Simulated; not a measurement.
# Short-range order in amorphous TaO₂.₂₁

Amorphous TaO₂.₂₁ at 8.09 g/cm³. 77 atoms were held at 3200 K for 0.7 ps with the machine-learned potential MACE-MP-0b2 and cooled to 300 K within 2.7 ps, which gives the atoms little time to settle. After that cell and atoms were relaxed with PBE. g(r) compares the number of pairs at each distance with that of a uniform spread of atoms; distances are smeared by 0.09 Å.

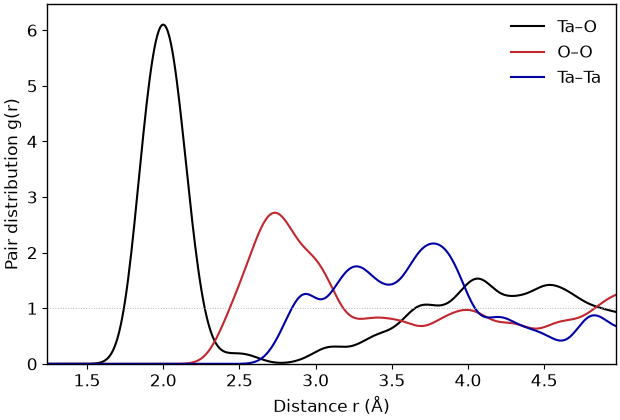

The Ta–O bonds average 2.04 Å, with a spread of 0.14 Å. Any cutoff between 2.60 and 2.93 Å counts the same neighbours: 5.67 for each Ta atom on average. Beyond 5.0 Å, half the width of the box, the cell's own copies would show.

Unless a measurement is named, the values are calculated.

Run time: 13 min on 4 threads of Arm Neoverse V2, shared host (cell relaxation, PBE, Ta24O53, 77 atoms, k-mesh 1×1×1, cutoff 420 eV).
